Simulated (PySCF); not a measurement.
C2H7F3OSi2: geometry relaxation (part 2 of 2)

The same run, continued: C2H7F3OSi2; PBE0-D3(BJ)/def2-SVP geometry optimisation, gas phase (PySCF 2.14.0). 

Geometry of the input (Å):
```
C  -1.0705  1.7819  -0.4498
Si -0.2955  0.1323  -0.8188
O  1.1299  -0.0034  -0.1335
Si 2.4650  -0.4711  0.7815
C  -1.4024  -1.2156  0.0471
F  -1.5914  -0.9535  1.3699
F  -2.6273  -1.3216  -0.4724
F  -0.8469  -2.4403  -0.0104
H  -2.0827  1.8789  -0.8775
H  -1.1997  1.9691  0.6268
H  -0.5015  2.6168  -0.8469
H  -0.1717  -0.2812  -2.2015
H  2.7222  -1.8271  0.3688
H  3.4478  0.4968  0.4301
H  2.0093  -0.3795  2.1793
```

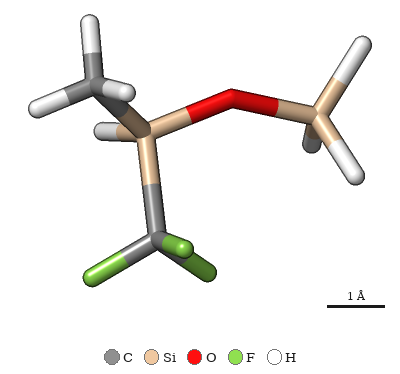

**Figure 1.** The geometry at step 19 of the log (stick view, seen at a tilt).

Trajectory as extended XYZ, continued
```
15
Properties=species:S:1:pos:R:3:forces:R:3 step=13 energy=-28110.28543
C    -1.1393    1.8889   -0.5418    0.0103  -0.0736  -0.0623
Si   -0.3474    0.2243   -0.7524   -0.0032   0.0098   0.0306
O     1.2102    0.2236   -0.2063   -0.0177   0.0159   0.0176
Si    2.3716   -0.7063    0.5433    0.0378  -0.0455  -0.0515
C    -1.3084   -1.0351    0.3564    0.0027   0.0163   0.0157
F    -1.4287   -0.5815    1.6173   -0.0076  -0.0114  -0.0084
F    -2.5483   -1.2745   -0.0987   -0.0057  -0.0075   0.0068
F    -0.6757   -2.2214    0.4322    0.0122   0.0018  -0.0121
H    -2.1815    1.8546   -0.8958   -0.0035   0.0214   0.0099
H    -1.1394    2.1717    0.5210    0.0012   0.0220   0.0099
H    -0.6022    2.6583   -1.1158    0.0029   0.0149   0.0107
H    -0.4063   -0.2953   -2.1465   -0.0184  -0.0015  -0.0041
H     2.5507   -1.9970   -0.1853   -0.0145   0.0034   0.0076
H     3.6532    0.0509    0.5093   -0.0068   0.0281   0.0251
H     1.9694   -0.9779    1.9531    0.0103   0.0060   0.0045
15
Properties=species:S:1:pos:R:3:forces:R:3 step=14 energy=-28110.28654
C    -1.1322    1.8994   -0.5490    0.0229  -0.0636  -0.0602
Si   -0.3585    0.2244   -0.7423    0.0224   0.0068   0.0270
O     1.2033    0.2215   -0.2050   -0.0419   0.0155   0.0077
Si    2.3674   -0.7256    0.5188    0.0470  -0.0401  -0.0621
C    -1.3104   -1.0233    0.3873   -0.0193   0.0269   0.0161
F    -1.4480   -0.5444    1.6368   -0.0094  -0.0134  -0.0033
F    -2.5423   -1.2971   -0.0704    0.0074  -0.0004   0.0119
F    -0.6561   -2.1954    0.4934    0.0163  -0.0072  -0.0130
H    -2.1768    1.8794   -0.8961   -0.0088   0.0087   0.0082
H    -1.1186    2.1994    0.5089   -0.0025   0.0199   0.0099
H    -0.5855    2.6503   -1.1387   -0.0011   0.0167   0.0141
H    -0.4305   -0.3095   -2.1307   -0.0157  -0.0047  -0.0017
H     2.5500   -1.9953   -0.2454   -0.0186   0.0020   0.0093
H     3.6469    0.0363    0.5016   -0.0110   0.0242   0.0288
H     1.9689   -1.0367    1.9212    0.0125   0.0087   0.0073
15
Properties=species:S:1:pos:R:3:forces:R:3 step=15 energy=-28110.28481
C    -1.1181    1.9173   -0.5691    0.0327  -0.0028  -0.0255
Si   -0.3835    0.2217   -0.7145    0.0523  -0.0064   0.0034
O     1.1872    0.2151   -0.2000   -0.0632  -0.0055  -0.0045
Si    2.3654   -0.7674    0.4533    0.0419   0.0071  -0.0382
C    -1.3175   -0.9920    0.4665   -0.0360   0.0271   0.0214
F    -1.5009   -0.4565    1.6860   -0.0047  -0.0081  -0.0035
F    -2.5259   -1.3489    0.0053    0.0116   0.0322   0.0108
F    -0.6116   -2.1257    0.6435   -0.0050  -0.0258  -0.0092
H    -2.1677    1.9244   -0.9000   -0.0112  -0.0196   0.0014
H    -1.0761    2.2596    0.4756   -0.0066   0.0027   0.0040
H    -0.5558    2.6290   -1.1929   -0.0057   0.0064   0.0102
H    -0.4901   -0.3517   -2.0857   -0.0016  -0.0131   0.0064
H     2.5469   -1.9860   -0.3900   -0.0127  -0.0034   0.0058
H     3.6357    0.0106    0.4724   -0.0077   0.0010   0.0119
H     1.9899   -1.1660    1.8395    0.0159   0.0082   0.0056
15
Properties=species:S:1:pos:R:3:forces:R:3 step=16 energy=-28110.28672
C    -1.1109    1.9082   -0.5689    0.0229   0.0435  -0.0014
Si   -0.3912    0.2068   -0.7088    0.0533  -0.0187   0.0029
O     1.1754    0.1901   -0.1849   -0.0536  -0.0158   0.0004
Si    2.3919   -0.7509    0.4578   -0.0016   0.0447  -0.0292
C    -1.3499   -1.0000    0.4595   -0.0135   0.0084   0.0143
F    -1.5448   -0.4698    1.6791    0.0118  -0.0023   0.0052
F    -2.5557   -1.3433   -0.0179   -0.0062   0.0303  -0.0077
F    -0.6567   -2.1414    0.6374    0.0090  -0.0145   0.0094
H    -2.1580    1.9277   -0.9074   -0.0085  -0.0262  -0.0032
H    -1.0745    2.2517    0.4759   -0.0057  -0.0095  -0.0025
H    -0.5366    2.6162   -1.1861   -0.0064  -0.0016   0.0032
H    -0.4961   -0.3630   -2.0819    0.0102  -0.0166   0.0116
H     2.5898   -1.9757   -0.3719   -0.0031  -0.0025   0.0011
H     3.6378    0.0664    0.4509   -0.0024  -0.0151  -0.0065
H     2.0572   -1.1397    1.8572   -0.0062  -0.0041   0.0023
15
Properties=species:S:1:pos:R:3:forces:R:3 step=17 energy=-28110.28811
C    -1.1137    1.9031   -0.5701   -0.0055   0.0453   0.0038
Si   -0.3827    0.2068   -0.7081    0.0026   0.0003  -0.0085
O     1.1857    0.2002   -0.1929   -0.0187  -0.0321   0.0207
Si    2.3937   -0.7531    0.4486   -0.0044   0.0351   0.0028
C    -1.3448   -0.9896    0.4675    0.0238   0.0028   0.0110
F    -1.5186   -0.4616    1.6910    0.0164  -0.0053   0.0119
F    -2.5615   -1.3066   -0.0005   -0.0063   0.0024  -0.0085
F    -0.6697   -2.1443    0.6333   -0.0122   0.0040   0.0087
H    -2.1628    1.9051   -0.9039    0.0006  -0.0095  -0.0047
H    -1.0807    2.2457    0.4754   -0.0022  -0.0117  -0.0072
H    -0.5525    2.6210   -1.1874   -0.0038  -0.0059  -0.0064
H    -0.4918   -0.3750   -2.0755    0.0086  -0.0101   0.0038
H     2.5711   -1.9839   -0.3762    0.0055  -0.0012  -0.0062
H     3.6486    0.0494    0.4386    0.0018  -0.0132  -0.0157
H     2.0575   -1.1339    1.8505   -0.0062  -0.0008  -0.0056
15
Properties=species:S:1:pos:R:3:forces:R:3 step=18 energy=-28110.28798
C    -1.1134    1.9033   -0.5804   -0.0139   0.0277   0.0058
Si   -0.3867    0.2030   -0.6954   -0.0260   0.0174  -0.0198
O     1.1854    0.2016   -0.1945    0.0082  -0.0313   0.0299
Si    2.3992   -0.7638    0.4174   -0.0095   0.0211   0.0264
C    -1.3454   -0.9705    0.5051    0.0432  -0.0157   0.0096
F    -1.5091   -0.4294    1.7238    0.0113   0.0028   0.0054
F    -2.5660   -1.2853    0.0459   -0.0174  -0.0019   0.0008
F    -0.6759   -2.1278    0.6795   -0.0174   0.0109   0.0033
H    -2.1648    1.8989   -0.9075    0.0052  -0.0029  -0.0055
H    -1.0753    2.2603    0.4601   -0.0006  -0.0091  -0.0053
H    -0.5561    2.6126   -1.2106   -0.0031  -0.0078  -0.0101
H    -0.5092   -0.4060   -2.0498    0.0065  -0.0040  -0.0003
H     2.5588   -1.9845   -0.4260    0.0105   0.0015  -0.0083
H     3.6566    0.0341    0.4041    0.0063  -0.0097  -0.0238
H     2.0797   -1.1631    1.8183   -0.0035   0.0012  -0.0083
15
Properties=species:S:1:pos:R:3:forces:R:3 step=19 energy=-28110.28842
C    -1.1179    1.9014   -0.5874   -0.0084  -0.0107  -0.0003
Si   -0.3906    0.1994   -0.6885   -0.0288   0.0177  -0.0182
O     1.1825    0.1993   -0.1923    0.0202  -0.0057   0.0261
Si    2.4054   -0.7631    0.4037   -0.0092  -0.0040   0.0229
C    -1.3446   -0.9636    0.5249    0.0304  -0.0182   0.0021
F    -1.4950   -0.4191    1.7436    0.0050   0.0086   0.0039
F    -2.5712   -1.2694    0.0741   -0.0160  -0.0076   0.0128
F    -0.6832   -2.1255    0.6974   -0.0131   0.0113  -0.0037
H    -2.1695    1.8907   -0.9137    0.0039   0.0030  -0.0036
H    -1.0798    2.2655    0.4504    0.0002   0.0010  -0.0015
H    -0.5626    2.6057   -1.2247   -0.0014  -0.0033  -0.0075
H    -0.5164   -0.4244   -2.0359    0.0008   0.0020  -0.0035
H     2.5563   -1.9833   -0.4428    0.0082   0.0038  -0.0046
H     3.6628    0.0338    0.3737    0.0062  -0.0010  -0.0186
H     2.1016   -1.1641    1.8075    0.0020   0.0031  -0.0063
15
Properties=species:S:1:pos:R:3:forces:R:3 step=20 energy=-28110.28882
C    -1.1253    1.8975   -0.5953    0.0000  -0.0303  -0.0023
Si   -0.3975    0.1945   -0.6815   -0.0155   0.0018  -0.0087
O     1.1767    0.1970   -0.1887    0.0126   0.0171   0.0148
Si    2.4125   -0.7585    0.3898    0.0001  -0.0180   0.0066
C    -1.3428   -0.9600    0.5464   -0.0054  -0.0105  -0.0105
F    -1.4781   -0.4111    1.7648    0.0046   0.0096   0.0024
F    -2.5760   -1.2612    0.1087   -0.0017  -0.0052   0.0199
F    -0.6861   -2.1244    0.7157   -0.0007   0.0033  -0.0035
H    -2.1769    1.8824   -0.9214   -0.0008   0.0047  -0.0015
H    -1.0865    2.2710    0.4389   -0.0001   0.0085  -0.0005
H    -0.5706    2.5946   -1.2409   -0.0009   0.0021  -0.0032
H    -0.5267   -0.4421   -2.0226   -0.0021   0.0045  -0.0031
H     2.5572   -1.9788   -0.4581    0.0016   0.0037   0.0005
H     3.6671    0.0416    0.3360    0.0032   0.0044  -0.0083
H     2.1310   -1.1592    1.7982    0.0050   0.0045  -0.0025
15
Properties=species:S:1:pos:R:3:forces:R:3 step=21 energy=-28110.28912
C    -1.1363    1.8909   -0.6031    0.0044  -0.0267  -0.0010
Si   -0.4055    0.1888   -0.6742    0.0031  -0.0124   0.0008
O     1.1708    0.1983   -0.1865   -0.0024   0.0249   0.0035
Si    2.4196   -0.7512    0.3730    0.0074  -0.0162  -0.0096
C    -1.3379   -0.9581    0.5703   -0.0380   0.0007  -0.0192
F    -1.4551   -0.4031    1.7877    0.0048   0.0077   0.0043
F    -2.5784   -1.2582    0.1510    0.0165  -0.0007   0.0196
F    -0.6824   -2.1230    0.7356    0.0106  -0.0085   0.0000
H    -2.1883    1.8713   -0.9274   -0.0045   0.0027   0.0000
H    -1.0956    2.2764    0.4266   -0.0002   0.0090  -0.0009
H    -0.5838    2.5810   -1.2583   -0.0013   0.0037  -0.0003
H    -0.5394   -0.4603   -2.0090   -0.0017   0.0039  -0.0016
H     2.5555   -1.9725   -0.4752   -0.0035   0.0018   0.0036
H     3.6708    0.0525    0.2927   -0.0007   0.0048   0.0000
H     2.1640   -1.1496    1.7867    0.0053   0.0051   0.0008
15
Properties=species:S:1:pos:R:3:forces:R:3 step=22 energy=-28110.28934
C    -1.1522    1.8811   -0.6104    0.0047  -0.0089   0.0010
Si   -0.4144    0.1820   -0.6663    0.0191  -0.0201   0.0073
O     1.1648    0.2045   -0.1862   -0.0162   0.0218  -0.0061
Si    2.4274   -0.7393    0.3522    0.0099  -0.0061  -0.0188
C    -1.3293   -0.9584    0.5967   -0.0517   0.0100  -0.0187
F    -1.4263   -0.3959    1.8126    0.0031   0.0026   0.0057
F    -2.5767   -1.2615    0.2003    0.0271   0.0039   0.0127
F    -0.6709   -2.1220    0.7578    0.0172  -0.0158   0.0043
H    -2.2052    1.8551   -0.9307   -0.0061  -0.0019   0.0013
H    -1.1086    2.2805    0.4140   -0.0001   0.0043  -0.0010
H    -0.6045    2.5651   -1.2762   -0.0020   0.0020   0.0011
H    -0.5532   -0.4800   -1.9943    0.0001   0.0012   0.0002
H     2.5505   -1.9633   -0.4940   -0.0056  -0.0002   0.0045
H     3.6743    0.0680    0.2422   -0.0035   0.0023   0.0041
H     2.2020   -1.1325    1.7722    0.0041   0.0047   0.0025
15
Properties=species:S:1:pos:R:3:forces:R:3 step=23 energy=-28110.28950
C    -1.1636    1.8740   -0.6126    0.0014   0.0070   0.0018
Si   -0.4185    0.1782   -0.6623    0.0197  -0.0176   0.0062
O     1.1623    0.2116   -0.1874   -0.0174   0.0121  -0.0073
Si    2.4317   -0.7299    0.3398    0.0064   0.0035  -0.0147
C    -1.3225   -0.9606    0.6099   -0.0365   0.0101  -0.0104
F    -1.4118   -0.3930    1.8241    0.0018  -0.0012   0.0059
F    -2.5714   -1.2702    0.2251    0.0224   0.0045   0.0041
F    -0.6580   -2.1210    0.7706    0.0135  -0.0121   0.0063
H    -2.2175    1.8431   -0.9296   -0.0047  -0.0051   0.0016
H    -1.1183    2.2804    0.4090    0.0002  -0.0011  -0.0011
H    -0.6207    2.5567   -1.2838   -0.0026  -0.0010   0.0005
H    -0.5590   -0.4899   -1.9872    0.0012  -0.0014   0.0012
H     2.5465   -1.9561   -0.5042   -0.0039  -0.0009   0.0028
H     3.6762    0.0791    0.2151   -0.0034  -0.0004   0.0013
H     2.2227   -1.1191    1.7635    0.0020   0.0035   0.0016
15
Properties=species:S:1:pos:R:3:forces:R:3 step=24 energy=-28110.28966
C    -1.1763    1.8664   -0.6129   -0.0037   0.0173   0.0015
Si   -0.4208    0.1753   -0.6590    0.0088  -0.0078   0.0002
O     1.1614    0.2221   -0.1899   -0.0079  -0.0005  -0.0025
Si    2.4356   -0.7192    0.3277    0.0003   0.0108  -0.0024
C    -1.3143   -0.9635    0.6205   -0.0002   0.0055   0.0053
F    -1.4013   -0.3909    1.8328    0.0002  -0.0048   0.0024
F    -2.5621   -1.2827    0.2434    0.0041   0.0010  -0.0055
F    -0.6411   -2.1192    0.7833    0.0033  -0.0017   0.0065
H    -2.2314    1.8282   -0.9256   -0.0018  -0.0063   0.0017
H    -1.1297    2.2776    0.4067    0.0004  -0.0056  -0.0010
H    -0.6403    2.5503   -1.2885   -0.0031  -0.0036  -0.0011
H    -0.5614   -0.4985   -1.9810    0.0008  -0.0031   0.0015
H     2.5411   -1.9476   -0.5141    0.0000  -0.0007  -0.0001
H     3.6786    0.0900    0.1922   -0.0013  -0.0025  -0.0052
H     2.2398   -1.1049    1.7544    0.0000   0.0020  -0.0011
```

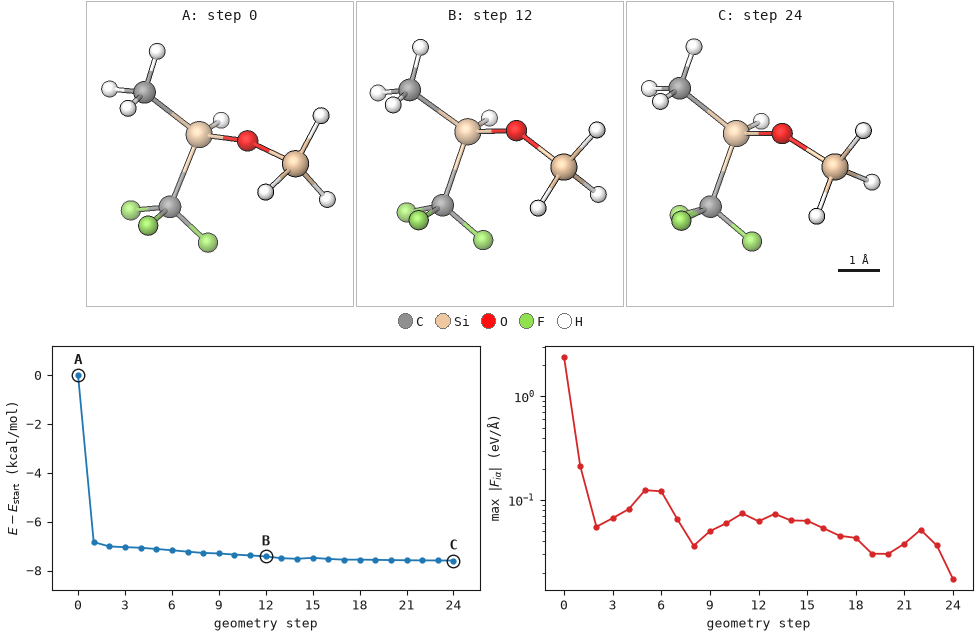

**Figure 2.** Frames of the relaxation (ball-and-stick view, seen at a tilt) above the curves, on which the letters mark them (steps are counted from 0).

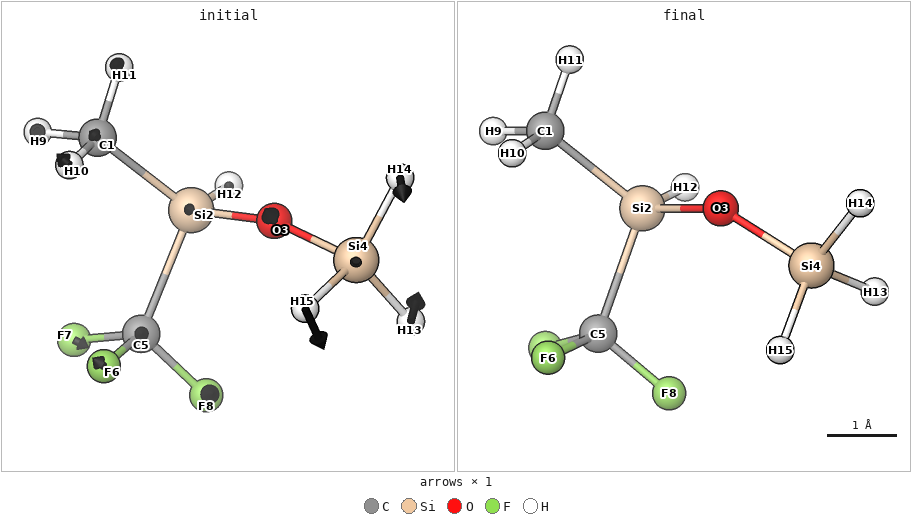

**Figure 3.** Before (left) and after (right) the relaxation, at one scale (ball-and-stick view, seen at a tilt). The black arrows give the displacements, at true length. The atom that moves furthest after the best rigid fit is H15 (0.82 Å). Largest moves by element: H 0.82 Å, F 0.52 Å, O 0.39 Å, C 0.22 Å, Si 0.16 Å. Distances before and after: Si4–H14 1.423 → 1.489 Å, Si2–O3 1.587 → 1.651 Å, Si4–H13 1.441 → 1.493 Å, Si2–H12 1.449 → 1.490 Å. Among the angles that change: Si2–O3–Si4 165.9° → 143.6°, H13–Si4–H14 116.5° → 109.7°, O3–Si4–H13 104.3° → 110.1°. Over 24 geometry steps the energy falls by 7.59 kcal/mol. Largest force component: 2.4 eV/Å at the start, 0.017 eV/Å at the end. (Atoms are counted from 1 in the order of the input.)

Summary

| quantity | value |
| --- | --- |
| outcome | converged |
| total energy | −1033.034100 hartree |
| dipole moment | 1.99 D |
| point group | C1 |
| hardware | 1 CPU thread, shared host |
| wall time | 5.1 min |
| peak memory | 0.62 GiB |

Hardware: one thread of Arm Neoverse V2. The machine was shared with other jobs.
